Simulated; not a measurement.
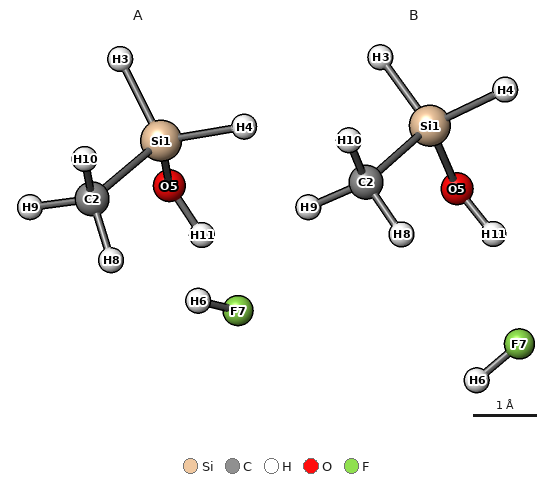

Two geometries of CH$_{7}$FOSi, drawn at one scale. One is the start of a relaxation, the other its converged end. A ball-and-stick model, seen from a free direction.

Theory: RHF/def2-SVP. Set-up: no spin polarisation; force threshold 0.03 eV/Å; at most 50 steps.

Which geometry has the lower energy?

Answer. Structure B is the relaxed one. The run was meant to prepare an end point of a later path (reaction) calculation, from a guessed geometry; whether the relaxed structure still is that end point isn't judged here. The energy falls by 0.186 eV in 33 accepted moves (41 points after the start). Largest force component: 0.52 eV/Å at the start, 0.011 eV/Å at the end. The line search rejected the trial steps at points 4, 9, 11, 18, 22, 25, 27, 37 of the run, counted from 0. The forces were under the threshold at step 28 (counted from 0), but the run went on from there. The atom that moves furthest after the best rigid fit is H6 (1.57 Å). Largest moves by element: H 1.57 Å, F 0.57 Å, O 0.34 Å, C 0.30 Å, Si 0.27 Å. Near-neighbour distances that change, for instance: H6–F7 0.897 → 0.903 Å, Si1–H4 1.480 → 1.485 Å, Si1–O5 1.648 → 1.653 Å. Bond angles that change, for instance: Si1–C2–H8 120.3° → 110.7°, C2–Si1–H3 106.1° → 110.3°, Si1–C2–H10 107.1° → 111.0°. The run took 48 s on 2 threads of Arm Neoverse V1 (shared host), peak memory 0.17 GiB.
